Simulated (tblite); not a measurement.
Geometry relaxation, with input and output: C$_{5}$H$_{10}$O$_{2}$Si (part 1 of 2)

- system: C$_{5}$H$_{10}$O$_{2}$Si
- method: GFN2-xTB geometry optimisation, gas phase (tblite 0.8.0)

It belongs to a series of runs on one base structure; here: H on C replaced by CHO.

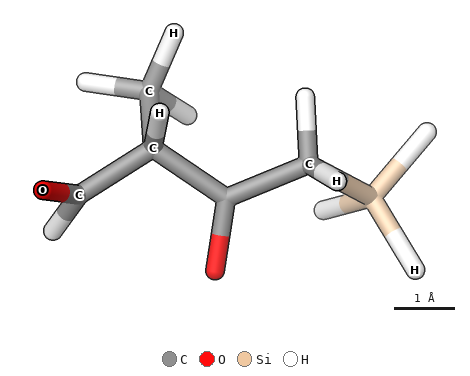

*The structure as given in the input (stick view, seen at a tilt).*

**The input**
```
{"job": {"kind": "relax", "xc": "GFN2-xTB", "basis": "xTB"}, "charge": 0, "multiplicity": 1}
C     -1.379300     1.184700     0.021800
C     -1.295900    -0.300600    -0.004100
C     -2.197600    -0.878900    -1.009400
O     -3.051200    -1.683000    -0.603600
C      0.128900    -0.733400    -0.152200
O      0.401500    -1.338500    -1.208200
C      1.182400    -0.449700     0.874200
Si     2.695300     0.342400     0.106900
H     -0.452900     1.570000    -0.451000
H     -1.400400     1.513500     1.092800
H     -2.308700     1.539200    -0.489600
H     -1.627700    -0.690300     1.008600
H     -2.208300    -0.652600    -2.052400
H      1.468500    -1.391200     1.407000
H      0.771400     0.261400     1.642500
H      2.341100     1.172200    -1.062400
H      3.257200     1.245000     1.121100
H      3.667000    -0.704100    -0.253600
```

The first line tells a small driver script what to run in tblite; the rest is the geometry in Å.

Launched with:
```bash
OMP_NUM_THREADS=1 python <driver script> task.json out
```

**Log**
```
step      E/eV     max force
  0    -696.78645    4.283
  1    -696.97576    5.252
  2    -697.18335    1.118
  3    -697.22559    0.791
  4    -697.31310    0.995
  5    -697.33886    0.471
  6    -697.35268    0.217
  7    -697.35704    0.198
  8    -697.36458    0.287
  9    -697.37041    0.238
 10    -697.37476    0.186
 11    -697.37760    0.121
 12    -697.38019    0.161
 13    -697.38225    0.121
 14    -697.38362    0.087
 15    -697.38455    0.074
 16    -697.38540    0.094
 17    -697.38622    0.083
 18    -697.38699    0.094
 19    -697.38782    0.085
 20    -697.38885    0.120
 21    -697.39007    0.129
 22    -697.39120    0.077
 23    -697.39215    0.081
 24    -697.39313    0.104
 25    -697.39450    0.149
 26    -697.39657    0.175
 27    -697.39940    0.142
 28    -697.40262    0.127
 29    -697.40560    0.125
 30    -697.40831    0.126
 31    -697.41128    0.159
 32    -697.41481    0.178
 33    -697.41888    0.161
 34    -697.42275    0.171
 35    -697.41946    0.455
 36    -697.42772    0.123
 37    -697.42942    0.098
 38    -697.43369    0.112
 39    -697.43516    0.116
 40    -697.43901    0.108
 41    -697.44093    0.113
 42    -697.44335    0.122
 43    -697.44661    0.126
 44    -697.45074    0.138
 45    -697.45401    0.196
 46    -697.43516    0.621
 47    -697.45741    0.113
 48    -697.45851    0.087
 49    -697.46138    0.085
 50    -697.46220    0.079
 51    -697.46499    0.088
 52    -697.46642    0.097
 53    -697.46811    0.072
 54    -697.46900    0.067
 55    -697.46995    0.075
 56    -697.47109    0.079
 57    -697.47267    0.095
 58    -697.47420    0.085
 59    -697.47532    0.090
 60    -697.47608    0.074
 61    -697.47678    0.063
 62    -697.47755    0.066
 63    -697.47826    0.056
 64    -697.47882    0.039
 65    -697.47910    0.040
 66    -697.47964    0.068
 67    -697.48016    0.071
 68    -697.48061    0.046
 69    -697.48096    0.050
 70    -697.48132    0.045
 71    -697.48175    0.065
 72    -697.48224    0.074
 73    -697.48270    0.055
 74    -697.48318    0.050
 75    -697.48376    0.063
 76    -697.48445    0.064
 77    -697.48515    0.064
 78    -697.48579    0.058
 79    -697.48645    0.064
 80    -697.48729    0.076
 81    -697.48849    0.095
 82    -697.49008    0.119
 83    -697.49179    0.104
 84    -697.49311    0.113
 85    -697.49484    0.100
 86    -697.49637    0.130
 87    -697.49835    0.155
 88    -697.50042    0.176
 89    -697.50312    0.153
 90    -697.50487    0.161
 91    -697.50550    0.200
 92    -697.50806    0.100
 93    -697.50913    0.081
 94    -697.51100    0.101
 95    -697.51233    0.111
 96    -697.51368    0.095
 97    -697.51481    0.068
 98    -697.51550    0.079
 99    -697.51637    0.063
100    -697.51714    0.059
101    -697.51801    0.068
102    -697.51845    0.069
103    -697.52037    0.081
104    -697.52185    0.121
105    -697.52351    0.091
106    -697.52475    0.115
107    -697.52526    0.131
108    -697.52571    0.180
109    -697.52732    0.094
110    -697.52844    0.099
111    -697.53045    0.128
112    -697.53295    0.132
113    -697.53510    0.146
114    -697.53778    0.098
115    -697.53670    0.258
116    -697.54051    0.133
117    -697.54182    0.136
118    -697.54357    0.086
119    -697.54529    0.150
120    -697.54763    0.109
121    -697.55160    0.095
122    -697.55403    0.144
123    -697.55636    0.115
124    -697.55771    0.097
125    -697.55948    0.091
126    -697.56072    0.091
127    -697.56258    0.096
128    -697.56398    0.110
129    -697.56567    0.097
130    -697.56751    0.097
131    -697.56984    0.120
132    -697.57170    0.184
133    -697.57483    0.169
134    -697.57712    0.079
135    -697.57905    0.099
136    -697.58064    0.118
137    -697.58242    0.125
138    -697.58379    0.104
139    -697.58513    0.077
140    -697.58664    0.095
141    -697.58791    0.085
142    -697.58918    0.072
143    -697.59015    0.085
144    -697.59015    0.197
145    -697.59143    0.072
146    -697.59194    0.087
147    -697.59287    0.084
148    -697.59362    0.152
149    -697.59464    0.103
150    -697.59622    0.123
151    -697.59860    0.091
152    -697.59434    0.827
153    -697.60105    0.165
154    -697.60219    0.055
155    -697.60340    0.277
156    -697.60434    0.109
157    -697.60584    0.060
158    -697.60678    0.105
159    -697.60758    0.093
160    -697.60833    0.161
161    -697.60952    0.068
162    -697.61071    0.180
163    -697.61132    0.059
164    -697.61173    0.105
165    -697.61243    0.099
166    -697.61322    0.085
167    -697.61390    0.061
168    -697.61449    0.041
169    -697.61451    0.226
170    -697.61515    0.146
171    -697.61554    0.050
172    -697.61600    0.057
173    -697.61660    0.097
174    -697.61719    0.066
175    -697.61790    0.057
176    -697.61860    0.166
177    -697.61914    0.062
178    -697.61982    0.096
179    -697.62051    0.120
180    -697.62103    0.105
181    -697.62161    0.083
182    -697.62227    0.086
183    -697.62336    0.094
184    -697.62489    0.088
185    -697.62692    0.119
186    -697.62877    0.285
187    -697.63093    0.124
188    -697.63332    0.091
189    -697.63604    0.093
190    -697.63822    0.101
191    -697.64067    0.155
192    -697.64222    0.124
193    -697.64363    0.107
194    -697.64513    0.087
195    -697.64658    0.067
196    -697.64779    0.061
197    -697.64824    0.058
198    -697.64872    0.058
199    -697.64930    0.054
200    -697.64988    0.051
201    -697.65028    0.053
202    -697.65059    0.049
203    -697.65084    0.051
204    -697.65105    0.054
205    -697.65126    0.050
206    -697.65142    0.039
207    -697.65155    0.036
208    -697.65168    0.038
209    -697.65185    0.031
210    -697.65206    0.039
211    -697.65231    0.049
212    -697.65255    0.042
213    -697.65272    0.044
214    -697.65282    0.037
215    -697.65291    0.041
216    -697.65300    0.035
217    -697.65313    0.024
218    -697.65325    0.026
219    -697.65339    0.030
220    -697.65351    0.023
221    -697.65363    0.023
222    -697.65377    0.026
223    -697.65394    0.034
224    -697.65415    0.043
225    -697.65437    0.035
226    -697.65455    0.021
227    -697.65467    0.023
228    -697.65474    0.016
229    -697.65477    0.019
230    -697.65481    0.018
231    -697.65484    0.010
232    -697.65486    0.010
```

**Trajectory as extended XYZ (Å, eV, eV/Å), 12 of the 233 frames kept, from step=0 to step=232**
```
18
Properties=species:S:1:pos:R:3:forces:R:3 step=0 energy=-696.78645
C    -1.3793    1.1847    0.0218    0.0120   1.8430   0.4690
C    -1.2959   -0.3006   -0.0041    0.1830  -0.5950   2.1720
C    -2.1976   -0.8789   -1.0094   -2.7230  -2.9090   1.5720
O    -3.0512   -1.6830   -0.6036    1.3300   1.3570  -1.0390
C     0.1289   -0.7334   -0.1522    1.1380  -1.8990  -2.6970
O     0.4015   -1.3385   -1.2082    0.1650   0.9900   1.9410
C     1.1824   -0.4497    0.8742   -1.4740   0.0480   1.2350
Si    2.6953    0.3424    0.1069    0.9910   0.2770  -0.7150
H    -0.4529    1.5700   -0.4510   -0.8310   0.3240   0.1020
H    -1.4004    1.5135    1.0928   -0.0180   0.1080  -1.0410
H    -2.3087    1.5392   -0.4896    0.9450  -0.0760   0.4150
H    -1.6277   -0.6903    1.0086    0.0550   0.0710  -0.8860
H    -2.2083   -0.6526   -2.0524    0.5300   0.5880  -0.7430
H     1.4685   -1.3912    1.4070   -0.3210   0.7040  -0.5280
H     0.7714    0.2614    1.6425    0.2040  -0.7690  -0.4770
H     2.3411    1.1722   -1.0624   -0.0080  -0.1880   0.1910
H     3.2572    1.2450    1.1211   -0.0140  -0.0750   0.0050
H     3.6670   -0.7041   -0.2536   -0.1630   0.2010   0.0250
18
Properties=species:S:1:pos:R:3:forces:R:3 step=21 energy=-697.39007
C    -1.3617    1.2008    0.0321   -0.0090  -0.0380   0.0030
C    -1.2873   -0.3368    0.0878   -0.0300  -0.1230  -0.0220
C    -2.2208   -0.9313   -0.9352    0.0320   0.0540  -0.0810
O    -3.0950   -1.7126   -0.6954   -0.0140  -0.0200   0.0410
C     0.1533   -0.7822   -0.1943   -0.0340   0.0320  -0.0140
O     0.4775   -1.3266   -1.2214    0.0130   0.0390   0.1020
C     1.1257   -0.4339    0.8781   -0.0440   0.0040   0.0340
Si    2.6889    0.3561    0.0928    0.0010  -0.0240  -0.0040
H    -0.5239    1.6085   -0.5284   -0.0190   0.0210  -0.0370
H    -1.3515    1.6227    1.0323    0.0440   0.0220   0.0130
H    -2.2843    1.5097   -0.4540   -0.0120   0.0260   0.0100
H    -1.5800   -0.7083    1.0759    0.0220   0.0360  -0.0030
H    -2.0301   -0.5682   -1.9619    0.0060  -0.0150  -0.0120
H     1.4294   -1.3597    1.3668    0.0200  -0.0020  -0.0220
H     0.6690    0.2004    1.6349    0.0060  -0.0150   0.0120
H     2.2969    1.1548   -1.0669   -0.0120   0.0160   0.0230
H     3.2678    1.2136    1.1308    0.0020  -0.0010  -0.0130
H     3.6175   -0.7007   -0.2856    0.0290  -0.0110  -0.0290
18
Properties=species:S:1:pos:R:3:forces:R:3 step=42 energy=-697.44335
C    -1.3665    1.2065   -0.0353   -0.0140   0.0350  -0.0460
C    -1.2856   -0.3243    0.0880   -0.0190   0.0920  -0.0200
C    -2.1415   -0.9422   -0.9884   -0.0380  -0.0830   0.0190
O    -3.0807   -1.6570   -0.7863   -0.0300   0.0030   0.0410
C     0.1691   -0.7501   -0.1012    0.0040   0.0520  -0.0360
O     0.5618   -1.2180   -1.1442    0.0060  -0.0890  -0.0540
C     1.1151   -0.4639    1.0063   -0.0100  -0.0040  -0.0400
Si    2.6179    0.3595    0.1312    0.0130  -0.0280  -0.0360
H    -0.8646    1.5462   -0.9391    0.0590  -0.0460   0.0060
H    -0.9086    1.6905    0.8253   -0.0070  -0.0370  -0.0560
H    -2.4064    1.5193   -0.1025   -0.0250  -0.0130   0.1010
H    -1.6527   -0.6421    1.0681    0.0320  -0.0030   0.0300
H    -1.8244   -0.6820   -2.0120    0.0400   0.0420  -0.0260
H     1.4611   -1.4133    1.4129   -0.0120   0.0200   0.0300
H     0.6700    0.1109    1.8133   -0.0150   0.0000   0.0040
H     2.0999    1.2347   -0.9148   -0.0040   0.1180   0.0300
H     3.3786    1.1036    1.1336   -0.0380   0.0310   0.0610
H     3.4486   -0.6720   -0.4665    0.0580  -0.0880  -0.0090
18
Properties=species:S:1:pos:R:3:forces:R:3 step=63 energy=-697.47826
C    -1.3459    1.2016   -0.0808    0.0050   0.0220  -0.0030
C    -1.2758   -0.3253    0.0542   -0.0280   0.0180  -0.0180
C    -2.1770   -0.9587   -0.9757   -0.0090  -0.0360   0.0070
O    -3.1403   -1.6233   -0.7221   -0.0140   0.0120   0.0200
C     0.1669   -0.7919   -0.1483   -0.0170   0.0070  -0.0120
O     0.5285   -1.3604   -1.1500    0.0180  -0.0050  -0.0250
C     1.1044   -0.4589    0.9548    0.0010  -0.0200   0.0140
Si    2.6386    0.3947    0.1791    0.0340   0.0160   0.0080
H    -1.0687    1.5107   -1.0862   -0.0100  -0.0310  -0.0200
H    -0.6699    1.6818    0.6228   -0.0110  -0.0080   0.0070
H    -2.3589    1.5412    0.1247    0.0100   0.0120  -0.0250
H    -1.6066   -0.6212    1.0559    0.0020   0.0010  -0.0120
H    -1.8651   -0.7629   -2.0179    0.0100   0.0250   0.0280
H     1.4444   -1.3910    1.4022    0.0360  -0.0430   0.0050
H     0.6308    0.1282    1.7373   -0.0110   0.0120   0.0160
H     2.1809    1.4308   -0.7458   -0.0240   0.0230   0.0060
H     3.3563    1.0100    1.3000    0.0130  -0.0300  -0.0280
H     3.4484   -0.5988   -0.5160   -0.0060   0.0260   0.0340
18
Properties=species:S:1:pos:R:3:forces:R:3 step=84 energy=-697.49311
C    -1.3059    1.1969   -0.2202    0.0210   0.0190   0.0100
C    -1.2605   -0.3116    0.0585    0.0330  -0.0100  -0.0070
C    -2.2254   -0.9755   -0.8860   -0.0520  -0.0930   0.0140
O    -3.2214   -1.5526   -0.5521    0.0530   0.0180  -0.0140
C     0.1734   -0.8011   -0.1690    0.0490   0.0170  -0.0030
O     0.5317   -1.3157   -1.2005   -0.0910   0.0100  -0.0290
C     1.1184   -0.5455    0.9522    0.0270   0.0170   0.0170
Si    2.6207    0.4519    0.2730   -0.0610  -0.0260  -0.0200
H    -1.0931    1.3828   -1.2734   -0.0030   0.0370   0.1000
H    -0.5736    1.7202    0.3904    0.0120   0.0060  -0.0230
H    -2.2947    1.5825    0.0193    0.0050   0.0230  -0.0540
H    -1.5624   -0.5168    1.0914    0.0270   0.0250  -0.0310
H    -1.9384   -0.8679   -1.9472    0.0000  -0.0330  -0.0070
H     1.4947   -1.5123    1.2891    0.0230   0.0640   0.0320
H     0.6344   -0.0511    1.7920    0.0140  -0.0320   0.0050
H     2.0942    1.6254   -0.4301    0.0120  -0.0200  -0.0100
H     3.4138    0.9121    1.4194   -0.0530  -0.0940  -0.0330
H     3.3852   -0.4154   -0.6185   -0.0160   0.0710   0.0520
```

Time and hardware: the GFN2-xTB geometry optimisation behind this (18 atoms in its input) took 5.4 s of wall time on one thread of Intel Xeon at 2.5 GHz, with a peak memory of 0.18 GiB. The host was shared, so the time is rough.
